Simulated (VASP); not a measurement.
# Ta3Re7: core-level shifts, part 2 of 5

Wanted: the chemical shifts that photoemission would resolve in Ta3Re7.

VASP 6.6.1, plane waves and PAW; the level of theory is named at each step.

So far: The starting structure; Relaxation.

## 2. Relaxation (continued)

Level of this step: PBEsol; plane waves and PAW (Ta_pv, Re) (VASP).

OUTCAR, selected parts (step 2):

```text
ion  position               nearest neighbor table
   1  0.000  0.000  0.695-  11 2.75   8 2.75  10 2.75   2 2.77   2 2.77   3 2.77   7 2.77   3 2.77
                             7 2.77
   2  0.500  0.000  0.695-  10 2.75   9 2.75  11 2.75   1 2.77   1 2.77   3 2.77   7 2.77   7 2.77
                             3 2.77
   3  0.000  0.500  0.695-   9 2.75  10 2.75   8 2.75   7 2.77   7 2.77   1 2.77   2 2.77   2 2.77
                             1 2.77
   4  0.000  0.000  0.305-  19 2.75  16 2.75  18 2.75   5 2.77   5 2.77   6 2.77  20 2.77   6 2.77
                            20 2.77
   5  0.500  0.000  0.305-  18 2.75  17 2.75  19 2.75   4 2.77   4 2.77   6 2.77  20 2.77  20 2.77
                             6 2.77
   6  0.000  0.500  0.305-  17 2.75  18 2.75  16 2.75  20 2.77  20 2.77   4 2.77   5 2.77   5 2.77
                             4 2.77
   7  0.500  0.500  0.695-   8 2.75  11 2.75   9 2.75   3 2.77   3 2.77   1 2.77   2 2.77   1 2.77
                             2 2.77
   8  0.833  0.333  0.598-   7 2.75   1 2.75   3 2.75  15 2.75  12 2.75  14 2.75   9 2.77   9 2.77
                            10 2.77  11 2.77  10 2.77  11 2.77
   9  0.333  0.333  0.598-   3 2.75   2 2.75   7 2.75  14 2.75  13 2.75  15 2.75   8 2.77   8 2.77
                            10 2.77  11 2.77  11 2.77  10 2.77
  10  0.833  0.833  0.598-   2 2.75   3 2.75   1 2.75  13 2.75  14 2.75  12 2.75  11 2.77  11 2.77
                             8 2.77   9 2.77   9 2.77   8 2.77
  11  0.333  0.833  0.598-   1 2.75   7 2.75   2 2.75  12 2.75  15 2.75  13 2.75  10 2.77  10 2.77
                             8 2.77   9 2.77   8 2.77   9 2.77
  12  0.000  0.000  0.500-  11 2.75  19 2.75  16 2.75   8 2.75  18 2.75  10 2.75  13 2.77  13 2.77
                            14 2.77  15 2.77  14 2.77  15 2.77
  13  0.500  0.000  0.500-  10 2.75  18 2.75  17 2.75   9 2.75  11 2.75  19 2.75  12 2.77  12 2.77
                            14 2.77  15 2.77  15 2.77  14 2.77
  14  0.000  0.500  0.500-   9 2.75  17 2.75  10 2.75  18 2.75   8 2.75  16 2.75  15 2.77  15 2.77
                            12 2.77  13 2.77  13 2.77  12 2.77
  15  0.500  0.500  0.500-   8 2.75  16 2.75  11 2.75  19 2.75  17 2.75   9 2.75  14 2.77  14 2.77
                            12 2.77  13 2.77  12 2.77  13 2.77
  16  0.833  0.333  0.402-  20 2.75   4 2.75   6 2.75  15 2.75  12 2.75  14 2.75  17 2.77  17 2.77
                            18 2.77  19 2.77  18 2.77  19 2.77
  17  0.333  0.333  0.402-   6 2.75   5 2.75  20 2.75  14 2.75  13 2.75  15 2.75  16 2.77  16 2.77
                            18 2.77  19 2.77  19 2.77  18 2.77
  18  0.833  0.833  0.402-   5 2.75   6 2.75   4 2.75  13 2.75  14 2.75  12 2.75  19 2.77  19 2.77
                            16 2.77  17 2.77  17 2.77  16 2.77
  19  0.333  0.833  0.402-   4 2.75  20 2.75   5 2.75  12 2.75  15 2.75  13 2.75  18 2.77  18 2.77
                            16 2.77  17 2.77  16 2.77  17 2.77
  20  0.500  0.500  0.305-  16 2.75  19 2.75  17 2.75   6 2.77   6 2.77   4 2.77   5 2.77   4 2.77
                             5 2.77

  LATTYP: Found a hexagonal cell.
 ALAT       =     5.5400000000
 C/A-ratio  =     4.1444043321

 Subroutine GETGRP returns: Found 12 space group operations
 (whereof  4 operations were pure point group operations)

The static configuration has the point symmetry C_2v.
 The point group associated with its full space group is D_3h.

 Found      4 irreducible k-points:

   k-points           NKPTS =      4   k-points in BZ     NKDIM =      4   number of bands    NBANDS=    102

   dimension x,y,z NGX =    28 NGY =   28 NGZ =  108
   dimension x,y,z NGXF=    56 NGYF=   56 NGZF=  216

   ENCUT  =  330.0 eV  24.25 Ry    4.92 a.u.   8.21  8.21 34.01*2*pi/ulx,y,z

   NELECT =     164.0000    total number of electrons

 k-points in reciprocal lattice and weights: Automatic mesh
   0.00000000  0.00000000  0.00000000       0.062
   0.25000000  0.00000000  0.00000000       0.375
   0.50000000  0.00000000  0.00000000       0.188
   0.50000000  0.25000000  0.00000000       0.375

 average (electrostatic) potential at core
       1 -40.7509       2 -40.7509       3 -40.7509       4 -40.7509       5 -40.7509
       6 -40.7509       7 -45.2210       8 -45.5468       9 -45.5468      10 -45.4940
      11 -45.5468      12 -45.3523      13 -45.3523      14 -45.3523      15 -45.4296
      16 -45.5468      17 -45.5468      18 -45.4940      19 -45.5468      20 -45.2210

 E-fermi :   1.2248

 k-point     1 :       0.0000    0.0000    0.0000
  band No.  band energies     occupation
    ...
     72       0.9449      1.99992
     73       1.1218      1.85506
     74       1.2032      1.24074
     75       1.2032      1.24074
     76       1.2415      0.81331
     77       1.3142      0.20644
     78       1.3193      0.18153
     79       1.3193      0.18153
     80       1.5145      0.00004
     81       1.5145      0.00004
    ...

 k-point     2 :       0.2500    0.0000    0.0000
  band No.  band energies     occupation
    ...
     77       0.9868      1.99924
     78       1.0745      1.96650
     79       1.1507      1.70571
     80       1.1813      1.46189
     81       1.2612      0.60673
     82       1.3060      0.25088
     83       1.3435      0.09329
     84       1.7973      0.00000
     85       1.9503      0.00000
     86       1.9566      0.00000
    ...

 k-point     3 :       0.5000    0.0000    0.0000
  band No.  band energies     occupation
    ...
     82       0.9236      1.99998
     83       0.9578      1.99984
     84       0.9719      1.99965
     85       1.0132      1.99723
     86       1.0828      1.95551
     87       1.5117      0.00005
     88       1.7608      0.00000
     89       1.8340      0.00000
     90       1.8766      0.00000
     91       1.9933      0.00000
    ...

  energy-cutoff  :      330.00
  volume of cell :      610.27
      direct lattice vectors                 reciprocal lattice vectors
     5.540000000  0.000000000  0.000000000     0.180505415 -0.104214850  0.000000000
     2.770000000  4.797780737  0.000000000     0.000000000  0.208429700  0.000000000
     0.000000000  0.000000000 22.960000000     0.000000000  0.000000000  0.043554007

 POSITION                                       TOTAL-FORCE (eV/Angst)
 -----------------------------------------------------------------------------------
      8.30804      4.79665     16.04374        -0.013042     -0.007530      0.011557
      5.54196      4.79665     16.04374         0.013042     -0.007530      0.011557
      6.92500      2.40116     16.04374         0.000000      0.015060      0.011557
      8.30804      4.79665      6.91626        -0.013042     -0.007530     -0.011557
      5.54196      4.79665      6.91626         0.013042     -0.007530     -0.011557
      6.92500      2.40116      6.91626         0.000000      0.015060     -0.011557
      4.15500      2.39889     15.90145         0.000000      0.000000      0.019521
      5.54666      1.59541     13.64137         0.011193     -0.006462      0.009486
      2.76334      1.59541     13.64137        -0.011193     -0.006462      0.009486
      6.92500      3.99815     13.67658         0.000000      0.000000     -0.000775
      4.15500      4.00584     13.64137        -0.000000      0.012924      0.009486
      0.00000      0.00000     11.48000        -0.083195     -0.048033     -0.000000
      2.77000      0.00000     11.48000         0.083195     -0.048033      0.000000
      1.38500      2.39889     11.48000         0.000000      0.096065      0.000000
      4.15500      2.39889     11.48000         0.000000      0.000000      0.000000
      5.54666      1.59541      9.31863         0.011193     -0.006462     -0.009486
      2.76334      1.59541      9.31863        -0.011193     -0.006462     -0.009486
      6.92500      3.99815      9.28342         0.000000      0.000000      0.000775
      4.15500      4.00584      9.31863        -0.000000      0.012924     -0.009486
      4.15500      2.39889      7.05855         0.000000      0.000000     -0.019521
 -----------------------------------------------------------------------------------
    total drift:                                0.000000      0.000000     -0.000000

  FREE ENERGIE OF THE ION-ELECTRON SYSTEM (eV)
  ---------------------------------------------------
  free  energy   TOTEN  =      -251.8967351925 eV

  energy  without entropy=     -251.7504538985  energy(sigma->0) =     -251.82359455

 reached required accuracy - stopping structural energy minimisation

[... 1 further part left out ...]
```

CONTCAR:

```
Ta3Re7
   1.00000000000000
     5.5400000000000000    0.0000000000000000    0.0000000000000000
     2.7700000000000000    4.7977807370000001    0.0000000000000000
     0.0000000000000000    0.0000000000000000   22.9600000000000009
  Ta              Re
     6    14
Selective dynamics
Direct
     0.9997636003826444    0.9997636003826444    0.6987691955159835   T   T   T
     0.5004727992347109    0.9997636003826444    0.6987691955159835   T   T   T
     0.9997636003826444    0.5004727992347109    0.6987691955159835   T   T   T
     0.9997636003826444    0.9997636003826444    0.3012308044840166   T   T   T
     0.5004727992347109    0.9997636003826444    0.3012308044840166   T   T   T
     0.9997636003826444    0.5004727992347109    0.3012308044840166   T   T   T
     0.5000000000000000    0.5000000000000000    0.6925717405911626   T   T   T
     0.8349363452619258    0.3325318268690353    0.5941365383563715   T   T   T
     0.3325318268690353    0.3325318268690353    0.5941365383563715   T   T   T
     0.8333333329999988    0.8333333329999988    0.5956696891144623   T   T   T
     0.3325318268690353    0.8349363452619258    0.5941365383563715   T   T   T
     0.0000000000000000    0.0000000000000000    0.5000000000000000   F   F   F
     0.5000000000000000    0.0000000000000000    0.5000000000000000   F   F   F
     0.0000000000000000    0.5000000000000000    0.5000000000000000   F   F   F
     0.5000000000000000    0.5000000000000000    0.5000000000000000   F   F   F
     0.8349363452619258    0.3325318268690353    0.4058634616436282   T   T   T
     0.3325318268690353    0.3325318268690353    0.4058634616436282   T   T   T
     0.8333333329999988    0.8333333329999988    0.4043303108855378   T   T   T
     0.3325318268690353    0.8349363452619258    0.4058634616436282   T   T   T
     0.5000000000000000    0.5000000000000000    0.3074282594088376   T   T   T
```

The PAW data sets were made with PBE, which is usual practice but a small mismatch for other functionals. The data set Re keeps the semicore shell frozen, which is cheaper and a little less accurate. The run keeps the 12 symmetry operations of its start, so it cannot find a distortion of lower symmetry.

Relaxation path:

| step | energy less that of the first step (eV) | largest force (eV/Å) |
| --- | --- | --- |
| 1 | 0.0000 | 1.8719 |
| 2 | -0.7959 | 0.5409 |
| 3 | -0.8122 | 0.5018 |
| 4 | -0.8431 | 0.2760 |
| 5 | -0.8568 | 0.1522 |
| 6 | -0.8582 | 0.1299 |
| 7 | -0.8618 | 0.0798 |
| 8 | -0.8619 | 0.0956 |
| 9 | -0.8619 | 0.0815 |
| 10 | -0.8619 | 0.0858 |
| 11 | -0.8630 | 0.0961 |

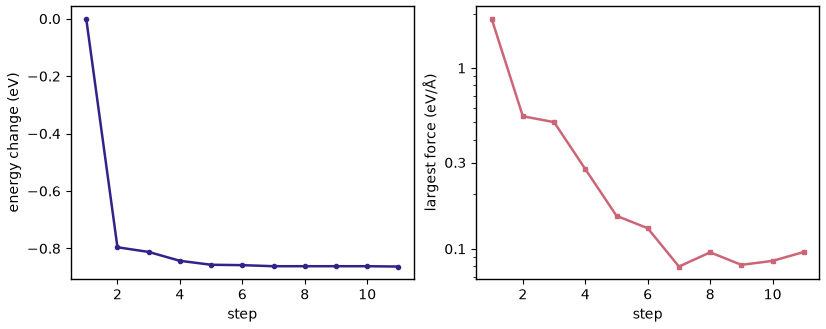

Energy and largest force along the relaxation.

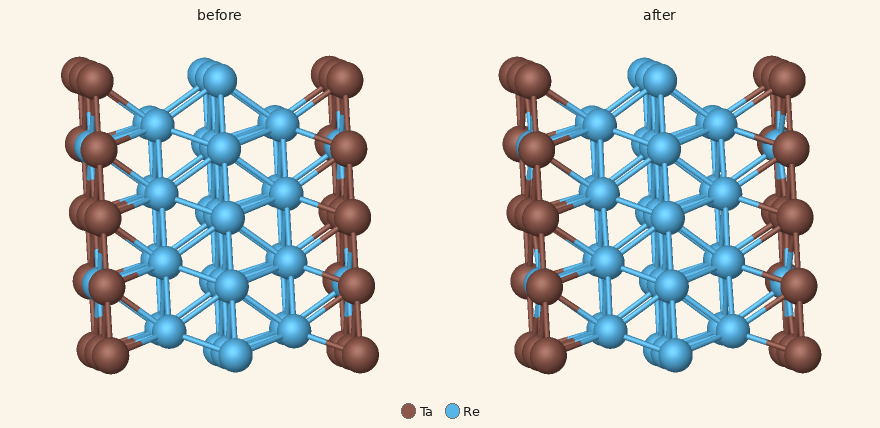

The structure before and after the relaxation, drawn at the same scale.

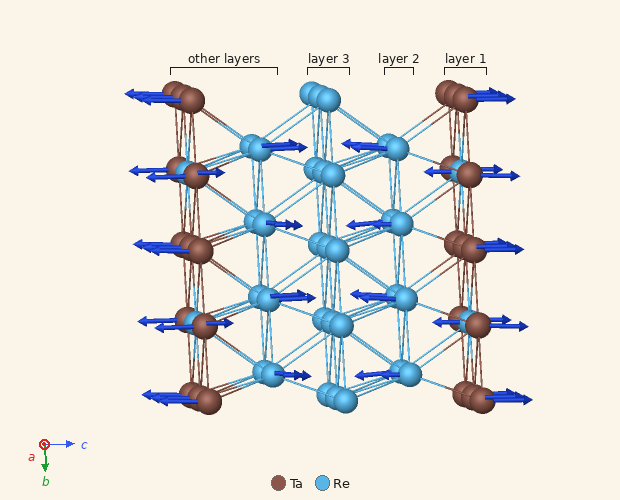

Displacements in the relaxation, exaggerated; the longest in the cell stands for 0.08 Å. 1×2×1 cells are drawn. Some periodic images of atoms are drawn too.

The atoms that moved most (Å):

```
atom      dx      dy      dz  length
 Ta3   0.000   0.002   0.084   0.084
 Ta6   0.000   0.002  -0.084   0.084
 Ta2   0.002  -0.001   0.084   0.084
 Ta1  -0.002  -0.001   0.084   0.084
 Ta4  -0.002  -0.001  -0.084   0.084
 Ta5   0.002  -0.001  -0.084   0.084
Re19   0.000   0.008   0.079   0.079
Re11   0.000   0.008  -0.079   0.079
```

Final coordinates:

```xyz
20
Lattice="5.5400 0.0000 0.0000 2.7700 4.7978 0.0000 0.0000 0.0000 22.9600" Properties=species:S:1:pos:R:3
Ta   -0.0020   -0.0011   16.0437
Ta    2.7720   -0.0011   16.0437
Ta    1.3850    2.4012   16.0437
Ta   -0.0020   -0.0011    6.9163
Ta    2.7720   -0.0011    6.9163
Ta    1.3850    2.4012    6.9163
Re    4.1550    2.3989   15.9014
Re    5.5467    1.5954   13.6414
Re    2.7633    1.5954   13.6414
Re    6.9250    3.9982   13.6766
Re    4.1550    4.0058   13.6414
Re    0.0000    0.0000   11.4800
Re    2.7700    0.0000   11.4800
Re    1.3850    2.3989   11.4800
Re    4.1550    2.3989   11.4800
Re    5.5467    1.5954    9.3186
Re    2.7633    1.5954    9.3186
Re    6.9250    3.9982    9.2834
Re    4.1550    4.0058    9.3186
Re    4.1550    2.3989    7.0586
```

This step gave:

```yaml
free_energy_toten: -251.8967 eV
energy_at_zero_smearing: -251.8236 eV
fermi_energy: 1.225 eV
```

The forces on the free atoms are under 0.05 eV/Å, while the fixed ones keep up to 0.096 eV/Å.

Wall times in the study that this comes from, which may hold more runs than are used here (VASP, PBEsol, Ta3Re7, 20 atoms, k-mesh 4×4×1, cutoff 330 eV), all on 8 MPI ranks of Intel Xeon Platinum 8259CL at 2.50GHz (Skylake/Cascade Lake), shared host:

| run | runs | wall time |
| --- | --- | --- |
| relaxation of atoms | 1 | 4.4 min |
| SCF | 1 | 66 s |
| SCF, with a core hole | 4 | 1.7 to 2.6 min each |

[end of part 2 of 5]

[Lines on the potential files, build, host, timing and source positions are cut from VASP's logs without a mark.]

[Logs are printed without paths, hosts, clocks, repeated set-up lines and the standing remarks that a program may print on its own settings, such as how far it seeks lower states.]

[Hosts, paths, dates, database ids (printed as entryN), source tags and the programs' standing remarks are cut or masked in the printed files.]
